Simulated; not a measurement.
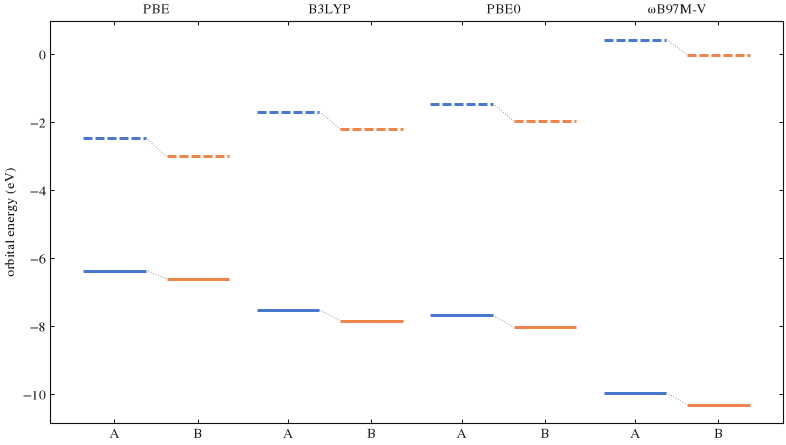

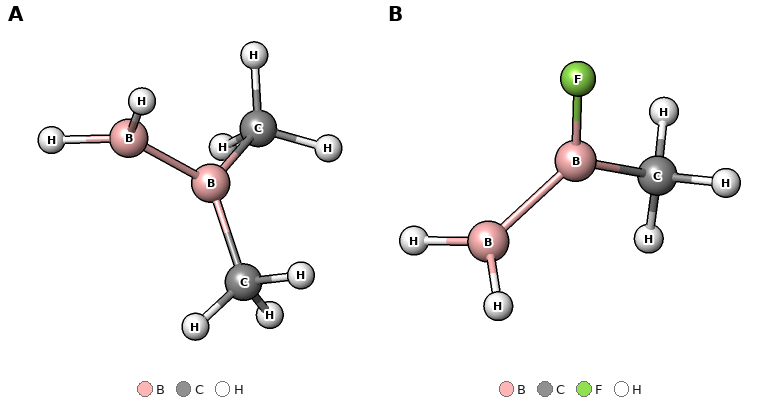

One change: A, C₂H₈B₂ (SMILES BB(C)C), becomes B, CH₅B₂F (SMILES BB(C)F). CH₃ on B is replaced by F. HOMO (solid) and LUMO (dashed) computed in def2-TZVPP at PBE0-D4/def2-TZVP geometries, both minima by their frequencies, gas phase. Empty levels above zero depend strongly on the basis.

**What does the change do to HOMO and LUMO?**

PBE: the HOMO falls by 0.24 eV, the LUMO falls by 0.54 eV, and the separation goes from 3.90 to 3.59 eV. B3LYP: the HOMO falls by 0.33 eV, the LUMO falls by 0.51 eV, and the separation goes from 5.83 to 5.64 eV. PBE0: the HOMO falls by 0.34 eV, the LUMO falls by 0.51 eV, and the separation goes from 6.22 to 6.06 eV. ωB97M-V: the HOMO falls by 0.36 eV, the LUMO falls by 0.44 eV, and the separation goes from 10.38 to 10.30 eV.

**Do the functionals agree on the effect?**

They agree on the direction for both levels; the HOMO shift lies between −0.36 and −0.24 eV and the LUMO shift between −0.54 and −0.44 eV, while the separations themselves differ by up to 6.7 eV between functionals.
